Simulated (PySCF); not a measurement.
**Al2BH6O8−, a cluster of ions: interaction energy**

Aim: the interaction energy of `[OH][Al+][OH]` with `[OH][Al-]([OH])([OH])[OH]` with `O=B[O-]`.

Computed with PySCF 2.14.0; each step states its level. No surroundings beyond the atoms listed, unless a continuum is named. Atoms count from 0, parts from 1.

## Step 1: The system as given

17 atoms, charge -1, multiplicity 1; geometry: GFN2-xTB, rigid scan. Parts: 1 = atoms 0–4, `[OH][Al+][OH]`, charge 1; 2 = atoms 5–13, `[OH][Al-]([OH])([OH])[OH]`, charge -1; 3 = atoms 14–16, `O=B[O-]`, charge -1.

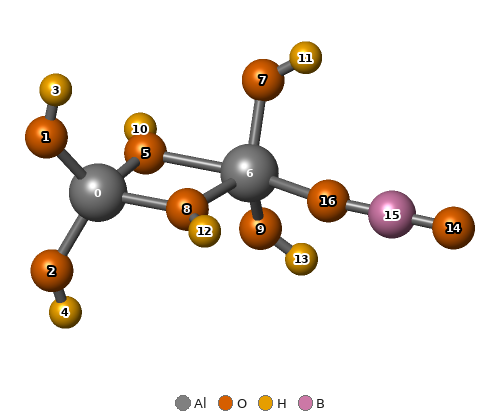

The starting geometry (aluminium grey, oxygen orange, hydrogen amber, boron pink), atoms numbered.

## Step 2: Counterpoise and decomposition: 1.82 Å

Job settings and geometry (Å):

```
{"job": {"kind": "inter", "xc": "wB97M-D3(BJ)", "basis": "def2-SVP"}, "charge": -1, "multiplicity": 1, "parts": [{"atoms": "0-4", "charge": 1, "multiplicity": 1}, {"atoms": "5-13", "charge": -1, "multiplicity": 1}, {"atoms": "14-16", "charge": -1, "multiplicity": 1}]}
Al    -0.584719     0.290366     0.402885
O      0.879502     0.167534     1.233497
O     -0.548860    -0.705352    -0.960077
H      1.179551     0.583736     2.028093
H     -1.205367    -0.864101    -1.622661
O     -2.037057     0.304643     1.345480
Al    -2.664250     2.200708     0.893367
O     -2.594697     2.536137     2.576399
O     -1.020055     1.993746    -0.000274
O     -4.021795     1.483798     0.124845
H     -2.583514    -0.213130     1.919035
H     -2.715216     3.404494     2.932487
H     -0.619932     2.678255    -0.525333
H     -4.649153     1.962447    -0.397147
O     -3.544422     6.180774    -0.360912
B     -3.177103     5.055549    -0.060897
O     -2.787426     3.898479     0.239071
```

Level: wB97M-D3(BJ)/def2-SVP interaction energy, counterpoise and uncorrected, gas phase.

Launch:

```sh
OMP_NUM_THREADS=1 python cluster_run.py task.json out
```

One launch serves the whole session: the jobs run in the order shown.

The log of the run:

```text
part 1, own basis, geometry of the cluster
coarse grid: 21656 points
cycle   1  E = -393.5320654613  dE =  4.965e-01  |g| = 8.827e-01  |ddm| = 2.381e+00
cycle   2  E = -393.4282333115  dE =  1.038e-01  |g| = 1.202e+00  |ddm| = 1.498e+00
cycle   3  E = -393.7098075656  dE = -2.816e-01  |g| = 4.850e-02  |ddm| = 8.184e-01
cycle   4  E = -393.7105756017  dE = -7.680e-04  |g| = 1.079e-02  |ddm| = 5.551e-02
cycle   5  E = -393.7106269034  dE = -5.130e-05  |g| = 2.601e-03  |ddm| = 1.546e-02
cycle   6  E = -393.7106305755  dE = -3.672e-06  |g| = 7.918e-04  |ddm| = 5.167e-03
final grid: 45056 points
cycle   7  E = -393.7106590505  dE = -1.992e-07  |g| = 8.244e-04  |ddm| = 1.528e-03
cycle   8  E = -393.7106590037  dE =  4.684e-08  |g| = 1.049e-03  |ddm| = 1.159e-03
cycle   9  E = -393.7106592089  dE = -2.053e-07  |g| = 6.007e-05  |ddm| = 6.316e-04
cycle  10  E = -393.7106592137  dE = -4.813e-09  |g| = 9.261e-06  |ddm| = 2.134e-04
cycle  11  E = -393.7106592138  dE = -4.928e-11  |g| = 6.009e-06  |ddm| = 1.499e-05
converged SCF energy = -393.7106592138

part 2, own basis, geometry of the cluster
coarse grid: 36960 points
cycle   1  E = -545.2094539260  dE =  2.857e-01  |g| = 1.455e+00  |ddm| = 2.867e+00
cycle   2  E = -543.6138103526  dE =  1.596e+00  |g| = 2.423e+00  |ddm| = 5.378e+00
cycle   3  E = -545.5032631358  dE = -1.889e+00  |g| = 8.285e-01  |ddm| = 5.100e+00
cycle   4  E = -545.6147813114  dE = -1.115e-01  |g| = 3.285e-01  |ddm| = 3.710e-01
cycle   5  E = -545.6424267216  dE = -2.765e-02  |g| = 8.653e-02  |ddm| = 3.058e-01
cycle   6  E = -545.6446442568  dE = -2.218e-03  |g| = 1.067e-02  |ddm| = 1.169e-01
cycle   7  E = -545.6447344833  dE = -9.023e-05  |g| = 3.850e-03  |ddm| = 3.080e-02
cycle   8  E = -545.6447440401  dE = -9.557e-06  |g| = 1.952e-03  |ddm| = 1.054e-02
final grid: 78216 points
cycle   9  E = -545.6447584901  dE = -6.002e-07  |g| = 2.253e-03  |ddm| = 3.990e-03
cycle  10  E = -545.6447582235  dE =  2.666e-07  |g| = 2.748e-03  |ddm| = 3.521e-03
cycle  11  E = -545.6447596000  dE = -1.377e-06  |g| = 1.312e-04  |ddm| = 1.830e-03
cycle  12  E = -545.6447596276  dE = -2.761e-08  |g| = 9.298e-05  |ddm| = 6.057e-04
cycle  13  E = -545.6447596331  dE = -5.483e-09  |g| = 2.583e-05  |ddm| = 2.694e-04
cycle  14  E = -545.6447596338  dE = -6.528e-10  |g| = 8.497e-06  |ddm| = 8.249e-05
converged SCF energy = -545.6447596338

part 3, own basis, geometry of the cluster
coarse grid: 15544 points
cycle   1  E = -175.1254214989  dE =  2.823e-01  |g| = 1.048e+00  |ddm| = 2.203e+00
cycle   2  E = -175.0925456808  dE =  3.288e-02  |g| = 1.188e+00  |ddm| = 1.299e+00
cycle   3  E = -175.3425779277  dE = -2.500e-01  |g| = 3.150e-02  |ddm| = 7.109e-01
cycle   4  E = -175.3429980003  dE = -4.201e-04  |g| = 2.293e-02  |ddm| = 5.267e-02
cycle   5  E = -175.3430989595  dE = -1.010e-04  |g| = 1.074e-02  |ddm| = 2.227e-02
cycle   6  E = -175.3431271162  dE = -2.816e-05  |g| = 1.726e-03  |ddm| = 1.220e-02
cycle   7  E = -175.3431282641  dE = -1.148e-06  |g| = 2.882e-04  |ddm| = 2.758e-03
final grid: 33624 points
cycle   8  E = -175.3430983689  dE = -6.597e-08  |g| = 1.129e-04  |ddm| = 8.223e-04
cycle   9  E = -175.3430983768  dE = -7.921e-09  |g| = 8.558e-05  |ddm| = 3.003e-04
cycle  10  E = -175.3430983785  dE = -1.700e-09  |g| = 4.306e-05  |ddm| = 9.229e-05
cycle  11  E = -175.3430983793  dE = -7.352e-10  |g| = 8.290e-06  |ddm| = 9.171e-05
converged SCF energy = -175.3430983793

part 1, own basis, relaxed alone
coarse grid: 21656 points
cycle   1  E = -393.6058923616  dE =  5.139e-01  |g| = 8.401e-01  |ddm| = 2.343e+00
cycle   2  E = -393.5876375574  dE =  1.825e-02  |g| = 9.505e-01  |ddm| = 1.141e+00
cycle   3  E = -393.7515307736  dE = -1.639e-01  |g| = 3.903e-02  |ddm| = 5.698e-01
cycle   4  E = -393.7521282972  dE = -5.975e-04  |g| = 7.544e-03  |ddm| = 4.821e-02
cycle   5  E = -393.7521640079  dE = -3.571e-05  |g| = 1.799e-03  |ddm| = 1.571e-02
cycle   6  E = -393.7521664618  dE = -2.454e-06  |g| = 3.948e-04  |ddm| = 4.419e-03
final grid: 45056 points
cycle   7  E = -393.7521098998  dE = -1.173e-07  |g| = 3.363e-04  |ddm| = 8.567e-04
cycle   8  E = -393.7521099115  dE = -1.165e-08  |g| = 3.680e-04  |ddm| = 4.401e-04
cycle   9  E = -393.7521099368  dE = -2.534e-08  |g| = 3.991e-05  |ddm| = 2.137e-04
cycle  10  E = -393.7521099389  dE = -2.122e-09  |g| = 8.020e-06  |ddm| = 1.379e-04
cycle  11  E = -393.7521099390  dE = -4.849e-11  |g| = 2.308e-06  |ddm| = 1.652e-05
converged SCF energy = -393.7521099390

part 2, own basis, relaxed alone
coarse grid: 36960 points
cycle   1  E = -545.4260137239  dE =  2.729e-01  |g| = 1.338e+00  |ddm| = 2.875e+00
cycle   2  E = -545.4505517726  dE = -2.454e-02  |g| = 1.346e+00  |ddm| = 1.813e+00
cycle   3  E = -545.7704246959  dE = -3.199e-01  |g| = 4.166e-02  |ddm| = 8.907e-01
cycle   4  E = -545.7709727466  dE = -5.481e-04  |g| = 1.085e-02  |ddm| = 5.419e-02
cycle   5  E = -545.7710267115  dE = -5.396e-05  |g| = 2.020e-03  |ddm| = 2.112e-02
cycle   6  E = -545.7710292391  dE = -2.528e-06  |g| = 5.354e-04  |ddm| = 5.941e-03
final grid: 78216 points
cycle   7  E = -545.7708802213  dE = -2.242e-07  |g| = 2.291e-04  |ddm| = 1.592e-03
cycle   8  E = -545.7708802474  dE = -2.606e-08  |g| = 1.820e-04  |ddm| = 6.277e-04
cycle   9  E = -545.7708802549  dE = -7.552e-09  |g| = 5.217e-05  |ddm| = 1.683e-04
cycle  10  E = -545.7708802570  dE = -2.113e-09  |g| = 1.349e-05  |ddm| = 1.807e-04
cycle  11  E = -545.7708802571  dE = -1.248e-10  |g| = 3.801e-06  |ddm| = 4.440e-05
converged SCF energy = -545.7708802571

part 3, own basis, relaxed alone
coarse grid: 15544 points
cycle   1  E = -175.1254075960  dE =  2.533e-01  |g| = 1.050e+00  |ddm| = 2.183e+00
cycle   2  E = -175.0864886073  dE =  3.892e-02  |g| = 1.203e+00  |ddm| = 1.312e+00
cycle   3  E = -175.3443199084  dE = -2.578e-01  |g| = 2.902e-02  |ddm| = 7.225e-01
cycle   4  E = -175.3447929679  dE = -4.731e-04  |g| = 1.179e-02  |ddm| = 5.070e-02
cycle   5  E = -175.3448481538  dE = -5.519e-05  |g| = 2.497e-03  |ddm| = 2.341e-02
cycle   6  E = -175.3448515198  dE = -3.366e-06  |g| = 4.298e-04  |ddm| = 4.935e-03
final grid: 33624 points
cycle   7  E = -175.3448649986  dE = -1.563e-07  |g| = 1.477e-04  |ddm| = 1.206e-03
cycle   8  E = -175.3448650192  dE = -2.064e-08  |g| = 6.256e-05  |ddm| = 4.426e-04
cycle   9  E = -175.3448650220  dE = -2.787e-09  |g| = 5.533e-05  |ddm| = 2.131e-04
cycle  10  E = -175.3448650227  dE = -6.964e-10  |g| = 1.157e-05  |ddm| = 6.426e-05
converged SCF energy = -175.3448650227

cluster
final grid: 156888 points
cycle   1  E = -1115.3049301406  dE = -2.944e-01  |g| = 2.469e-01  |ddm| = 1.873e+00
cycle   2  E = -1115.3216330374  dE = -1.670e-02  |g| = 1.494e-01  |ddm| = 4.845e-01
cycle   3  E = -1115.3257920339  dE = -4.159e-03  |g| = 5.163e-02  |ddm| = 1.397e-01
cycle   4  E = -1115.3264702758  dE = -6.782e-04  |g| = 1.421e-02  |ddm| = 6.024e-02
cycle   5  E = -1115.3265433581  dE = -7.308e-05  |g| = 7.362e-03  |ddm| = 2.760e-02
cycle   6  E = -1115.3265547421  dE = -1.138e-05  |g| = 1.699e-03  |ddm| = 6.621e-03
cycle   7  E = -1115.3265558831  dE = -1.141e-06  |g| = 5.974e-04  |ddm| = 3.400e-03
cycle   8  E = -1115.3265559943  dE = -1.112e-07  |g| = 2.190e-04  |ddm| = 9.617e-04
cycle   9  E = -1115.3265560107  dE = -1.639e-08  |g| = 4.212e-05  |ddm| = 3.995e-04
cycle  10  E = -1115.3265560119  dE = -1.270e-09  |g| = 1.187e-05  |ddm| = 1.179e-04
cycle  11  E = -1115.3265560120  dE = -1.173e-10  |g| = 6.086e-06  |ddm| = 4.222e-05
converged SCF energy = -1115.3265560120

part 1 in the basis of the cluster
final grid: 156888 points
cycle   1  E = -393.7148590953  dE = -4.201e-03  |g| = 1.260e-02  |ddm| = 3.639e-01
cycle   2  E = -393.7149399318  dE = -8.084e-05  |g| = 4.211e-03  |ddm| = 5.618e-02
cycle   3  E = -393.7149422824  dE = -2.351e-06  |g| = 4.170e-03  |ddm| = 1.200e-02
cycle   4  E = -393.7149457085  dE = -3.426e-06  |g| = 2.878e-04  |ddm| = 3.532e-03
cycle   5  E = -393.7149457427  dE = -3.416e-08  |g| = 4.835e-05  |ddm| = 7.212e-04
cycle   6  E = -393.7149457447  dE = -2.025e-09  |g| = 1.336e-05  |ddm| = 1.368e-04
cycle   7  E = -393.7149457448  dE = -1.299e-10  |g| = 5.045e-06  |ddm| = 2.527e-05
converged SCF energy = -393.7149457448

part 2 in the basis of the cluster
final grid: 156888 points
cycle   1  E = -545.6739548606  dE = -2.917e-02  |g| = 6.362e-02  |ddm| = 1.254e+00
cycle   2  E = -545.6759584107  dE = -2.004e-03  |g| = 4.489e-02  |ddm| = 3.101e-01
cycle   3  E = -545.6764289710  dE = -4.706e-04  |g| = 1.891e-02  |ddm| = 9.839e-02
cycle   4  E = -545.6765626838  dE = -1.337e-04  |g| = 2.680e-03  |ddm| = 7.097e-02
cycle   5  E = -545.6765656454  dE = -2.962e-06  |g| = 1.669e-03  |ddm| = 7.825e-03
cycle   6  E = -545.6765665268  dE = -8.814e-07  |g| = 3.427e-04  |ddm| = 3.304e-03
cycle   7  E = -545.6765665909  dE = -6.410e-08  |g| = 1.024e-04  |ddm| = 8.636e-04
cycle   8  E = -545.6765666007  dE = -9.812e-09  |g| = 7.188e-05  |ddm| = 3.428e-04
cycle   9  E = -545.6765666037  dE = -3.022e-09  |g| = 1.807e-05  |ddm| = 1.717e-04
cycle  10  E = -545.6765666042  dE = -4.850e-10  |g| = 4.568e-06  |ddm| = 8.094e-05
converged SCF energy = -545.6765666042

part 3 in the basis of the cluster
final grid: 156888 points
cycle   1  E = -175.3588307602  dE = -1.573e-02  |g| = 4.560e-02  |ddm| = 7.527e-01
cycle   2  E = -175.3598366864  dE = -1.006e-03  |g| = 3.247e-02  |ddm| = 1.340e-01
cycle   3  E = -175.3600503512  dE = -2.137e-04  |g| = 1.585e-02  |ddm| = 3.664e-02
cycle   4  E = -175.3601153708  dE = -6.502e-05  |g| = 3.802e-03  |ddm| = 1.990e-02
cycle   5  E = -175.3601183680  dE = -2.997e-06  |g| = 7.522e-04  |ddm| = 3.222e-03
cycle   6  E = -175.3601185738  dE = -2.059e-07  |g| = 1.485e-04  |ddm| = 1.597e-03
cycle   7  E = -175.3601185821  dE = -8.256e-09  |g| = 2.174e-05  |ddm| = 3.643e-04
cycle   8  E = -175.3601185825  dE = -4.355e-10  |g| = 4.559e-06  |ddm| = 8.408e-05
converged SCF energy = -175.3601185825

Interaction energy (kcal/mol)
  counterpoise     -365.837
  uncorrected      -399.151
  dispersion part    -5.066
  deformation       106.251
  binding          -259.586

Decomposition of the uncorrected value (kcal/mol)
  electrostatic    -409.453
  Pauli             213.649
  orbital          -198.282
  dispersion         -5.066

Charge of each part in the cluster: 0.642 -0.838 -0.804
```

It took 6.4 min on 1 thread of Intel Xeon at 2.50GHz, shared host; peak memory 0.69 GiB.

Contacts at this geometry (a selection, picked against the atoms' radii; other short pairs can be missing):

```csv
atoms,distance (Å),kind (by distance and angle),angle (°)
Al0···O5,1.73,bonding distance,–
Al0···O8,1.80,bonding distance,–
Al6···O16,1.82,bonding distance,–
Al0···H10,2.56,inside the van der Waals sum,–
Al0···H12,2.56,inside the van der Waals sum,–
```

The decomposition goes in steps from the parts' own densities: electrostatics between them unchanged, then the rise on making their orbitals orthogonal (called Pauli here; it holds the exchange-correlation between the parts too, so it can be small or negative at long range), then orbital relaxation, then the dispersion term. Charges of the parts share the cluster's density out in proportion to the parts' own densities.

The SCF energies in the log hold no dispersion term; the tabulated energies do.

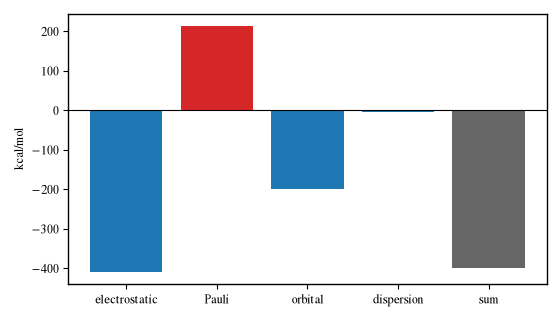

The terms of the uncorrected interaction energy.

The parts:

```csv
part,SMILES,deformation (kcal/mol),HOMO alone (eV),charge in the cluster (e)
1,[OH][Al+][OH],25.92,-18.28,0.642
2,[OH][Al-]([OH])([OH])[OH],79.23,-4.59,-0.838
3,O=B[O-],1.11,-3.19,-0.804
```

## Step 3: Counterpoise and decomposition: 1.92 Å

Settings changed since step 2:

```diff
@@ -15,4 +15,4 @@
 H     -4.649153     1.962447    -0.397147
-O     -3.544422     6.180774    -0.360912
-B     -3.177103     5.055549    -0.060897
-O     -2.787426     3.898479     0.239071
+O     -3.550580     6.265662    -0.393627
+B     -3.183262     5.140437    -0.093612
+O     -2.793585     3.983368     0.206356
```

Method: wB97M-D3(BJ)/def2-SVP interaction energy, counterpoise and uncorrected, gas phase.

The log of the run:

```text
part 1, own basis, geometry of the cluster: E = -393.7106592138 (as before)

part 2, own basis, geometry of the cluster: E = -545.6447596338 (as before)

part 3, own basis, geometry of the cluster
coarse grid: 15544 points
cycle   1  E = -175.1254215635  dE =  2.823e-01  |g| = 1.048e+00  |ddm| = 2.203e+00
cycle   2  E = -175.0925461345  dE =  3.288e-02  |g| = 1.188e+00  |ddm| = 1.299e+00
cycle   3  E = -175.3425778806  dE = -2.500e-01  |g| = 3.150e-02  |ddm| = 7.109e-01
cycle   4  E = -175.3429979542  dE = -4.201e-04  |g| = 2.293e-02  |ddm| = 5.267e-02
cycle   5  E = -175.3430989106  dE = -1.010e-04  |g| = 1.074e-02  |ddm| = 2.227e-02
cycle   6  E = -175.3431270672  dE = -2.816e-05  |g| = 1.726e-03  |ddm| = 1.220e-02
cycle   7  E = -175.3431282151  dE = -1.148e-06  |g| = 2.882e-04  |ddm| = 2.758e-03
final grid: 33624 points
cycle   8  E = -175.3430983199  dE = -6.597e-08  |g| = 1.129e-04  |ddm| = 8.223e-04
cycle   9  E = -175.3430983278  dE = -7.922e-09  |g| = 8.558e-05  |ddm| = 3.003e-04
cycle  10  E = -175.3430983295  dE = -1.699e-09  |g| = 4.306e-05  |ddm| = 9.229e-05
cycle  11  E = -175.3430983302  dE = -7.355e-10  |g| = 8.290e-06  |ddm| = 9.171e-05
converged SCF energy = -175.3430983302

part 1, own basis, relaxed alone: E = -393.7521099390 (as before)

part 2, own basis, relaxed alone: E = -545.7708802571 (as before)

part 3, own basis, relaxed alone: E = -175.3448650227 (as before)

cluster
final grid: 156888 points
cycle   1  E = -1115.3058026648  dE = -2.872e-01  |g| = 2.469e-01  |ddm| = 1.836e+00
cycle   2  E = -1115.3223801321  dE = -1.658e-02  |g| = 1.527e-01  |ddm| = 4.794e-01
cycle   3  E = -1115.3267241351  dE = -4.344e-03  |g| = 4.994e-02  |ddm| = 1.391e-01
cycle   4  E = -1115.3273927799  dE = -6.686e-04  |g| = 1.250e-02  |ddm| = 5.977e-02
cycle   5  E = -1115.3274625809  dE = -6.980e-05  |g| = 4.441e-03  |ddm| = 2.748e-02
cycle   6  E = -1115.3274671842  dE = -4.603e-06  |g| = 1.824e-03  |ddm| = 5.317e-03
cycle   7  E = -1115.3274682085  dE = -1.024e-06  |g| = 5.893e-04  |ddm| = 2.861e-03
cycle   8  E = -1115.3274683072  dE = -9.874e-08  |g| = 2.334e-04  |ddm| = 8.783e-04
cycle   9  E = -1115.3274683238  dE = -1.660e-08  |g| = 4.031e-05  |ddm| = 3.719e-04
cycle  10  E = -1115.3274683250  dE = -1.202e-09  |g| = 1.130e-05  |ddm| = 1.142e-04
cycle  11  E = -1115.3274683252  dE = -1.198e-10  |g| = 5.010e-06  |ddm| = 4.162e-05
converged SCF energy = -1115.3274683252

part 1 in the basis of the cluster
final grid: 156888 points
cycle   1  E = -393.7148526515  dE = -4.195e-03  |g| = 1.259e-02  |ddm| = 3.621e-01
cycle   2  E = -393.7149333698  dE = -8.072e-05  |g| = 4.205e-03  |ddm| = 5.593e-02
cycle   3  E = -393.7149357151  dE = -2.345e-06  |g| = 4.165e-03  |ddm| = 1.196e-02
cycle   4  E = -393.7149391329  dE = -3.418e-06  |g| = 2.875e-04  |ddm| = 3.524e-03
cycle   5  E = -393.7149391669  dE = -3.407e-08  |g| = 4.828e-05  |ddm| = 7.190e-04
cycle   6  E = -393.7149391689  dE = -2.015e-09  |g| = 1.332e-05  |ddm| = 1.364e-04
cycle   7  E = -393.7149391691  dE = -1.290e-10  |g| = 4.944e-06  |ddm| = 2.522e-05
converged SCF energy = -393.7149391691

part 2 in the basis of the cluster
final grid: 156888 points
cycle   1  E = -545.6735955168  dE = -2.881e-02  |g| = 6.331e-02  |ddm| = 1.249e+00
cycle   2  E = -545.6755852135  dE = -1.990e-03  |g| = 4.465e-02  |ddm| = 3.108e-01
cycle   3  E = -545.6760513927  dE = -4.662e-04  |g| = 1.886e-02  |ddm| = 9.824e-02
cycle   4  E = -545.6761843735  dE = -1.330e-04  |g| = 2.657e-03  |ddm| = 7.124e-02
cycle   5  E = -545.6761872994  dE = -2.926e-06  |g| = 1.658e-03  |ddm| = 7.779e-03
cycle   6  E = -545.6761881709  dE = -8.715e-07  |g| = 3.405e-04  |ddm| = 3.280e-03
cycle   7  E = -545.6761882345  dE = -6.366e-08  |g| = 1.027e-04  |ddm| = 8.543e-04
cycle   8  E = -545.6761882445  dE = -9.952e-09  |g| = 7.202e-05  |ddm| = 3.443e-04
cycle   9  E = -545.6761882476  dE = -3.074e-09  |g| = 1.805e-05  |ddm| = 1.733e-04
cycle  10  E = -545.6761882481  dE = -4.877e-10  |g| = 4.575e-06  |ddm| = 8.163e-05
converged SCF energy = -545.6761882481

part 3 in the basis of the cluster
final grid: 156888 points
cycle   1  E = -175.3580880563  dE = -1.499e-02  |g| = 4.439e-02  |ddm| = 7.239e-01
cycle   2  E = -175.3590672685  dE = -9.792e-04  |g| = 3.138e-02  |ddm| = 1.313e-01
cycle   3  E = -175.3592681533  dE = -2.009e-04  |g| = 1.561e-02  |ddm| = 3.590e-02
cycle   4  E = -175.3593315800  dE = -6.343e-05  |g| = 3.670e-03  |ddm| = 1.971e-02
cycle   5  E = -175.3593343815  dE = -2.801e-06  |g| = 7.370e-04  |ddm| = 3.113e-03
cycle   6  E = -175.3593345795  dE = -1.979e-07  |g| = 1.472e-04  |ddm| = 1.564e-03
cycle   7  E = -175.3593345876  dE = -8.192e-09  |g| = 2.145e-05  |ddm| = 3.639e-04
cycle   8  E = -175.3593345881  dE = -4.399e-10  |g| = 4.673e-06  |ddm| = 8.349e-05
converged SCF energy = -175.3593345881

Interaction energy (kcal/mol)
  counterpoise     -367.011
  uncorrected      -399.592
  dispersion part    -4.934
  deformation       106.251
  binding          -260.760

Decomposition of the uncorrected value (kcal/mol)
  electrostatic    -394.391
  Pauli             193.524
  orbital          -193.791
  dispersion         -4.934

Charge of each part in the cluster: 0.644 -0.832 -0.811
```

Wall time 5.9 min (1 thread of Intel Xeon at 2.50GHz, shared host); peak memory 0.7 GiB.

Counterpoise interaction energy: -367.0 kcal/mol.

(Part 1 of 4 ends here.)
